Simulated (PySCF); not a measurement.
**C$_{5}$H$_{15}$NSn (Sn(NMe2)Me3): density, localisation and related maps**

Input file:

```
{"job": {"kind": "uv", "xc": "B3LYP", "basis": "def2-SVPD", "ip": false, "nstates": 10}, "charge": 0, "multiplicity": 1}
Sn    -0.072183    -0.004614    -0.765780
N     -0.298489     0.013869     1.279154
C      0.050552     1.204073     2.002658
C     -0.038636    -1.191341     2.015895
H     -0.507541     1.262838     2.959080
H     -0.211214     2.107220     1.427316
H      1.130826     1.280176     2.265555
H     -0.365765    -2.078555     1.449401
H      1.033106    -1.343606     2.281335
H     -0.600521    -1.198485     2.971654
C      2.013791    -0.080092    -1.321945
H      2.473482    -1.002990    -0.939856
H      2.548907     0.782202    -0.898628
H      2.120806    -0.059525    -2.416518
C     -0.989071     1.818251    -1.442906
H     -1.231281     1.749618    -2.513429
H     -0.314209     2.673119    -1.292938
H     -1.916923     1.992426    -0.879718
C     -1.108781    -1.761585    -1.442792
H     -1.275332    -1.704132    -2.528373
H     -2.082139    -1.836821    -0.937748
H     -0.523404    -2.667104    -1.228399
```

Launched as:

```sh
OMP_NUM_THREADS=1 python probes_run.py task.json out
```

Geometry: PBE0-D3(BJ)/def2-SVP; core potentials replace the inner electrons of Sn.

These are results of PySCF, B3LYP/def2-SVPD, SCF density, gas phase, scalar-relativistic core potentials on the heavy atoms, not measurements.

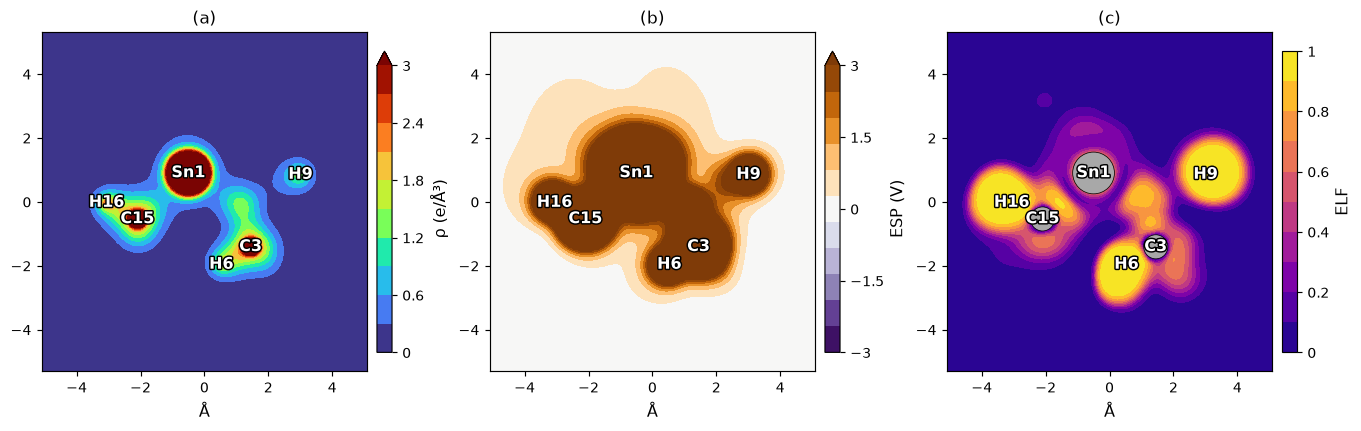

Figure 1. (a) electron density; (b) electrostatic potential; (c) electron localisation function on the plane of atoms Sn1, C15 and H16. Grey discs cover the atomic cores in the ELF map.

Q: What do the fields say about this system?

A: The section cuts through Sn, C and H sites.
C–Sn (2.15 Å): ρ at the midpoint is about 0.69 e/Å³; the ELF peaks at about 0.90 in the valence shell of C, 0.7 Å from its nucleus, and drops to about 0.15 between the two atoms.
C–H (1.10 Å): the density is about 1.9 e/Å³ at the midpoint; the ELF climbs to about 1 towards the hydrogen, as it does in any bond to H: a covalent bond by its length.
The potential has no marked negative region in this plane.

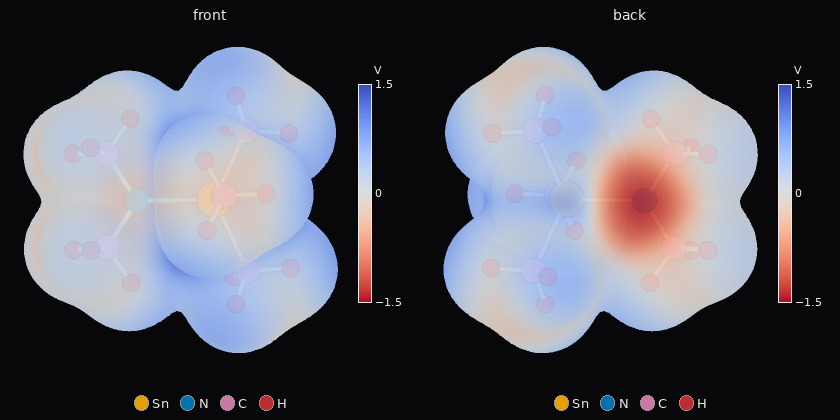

Figure 2. The electrostatic potential painted on the density surface at 0.002 e/bohr³, seen from the front and from behind; red is negative and blue positive.

Q: Where is the surface potential most negative and most positive?

A: The most negative region (about −1.3 V, or −30 kcal/mol for a unit charge) lies over N2, the most positive (about +1.3 V, or +30 kcal/mol for a unit charge) over Sn1. N2 is a likely acceptor of a hydrogen bond.

Timing: the TDDFT B3LYP/def2-SVPD run behind this (22 atoms in its input) took 4 min on one thread of Intel Xeon at 2.5 GHz, with a peak memory of 1.3 GiB. The host was shared with other jobs, which can slow a run.
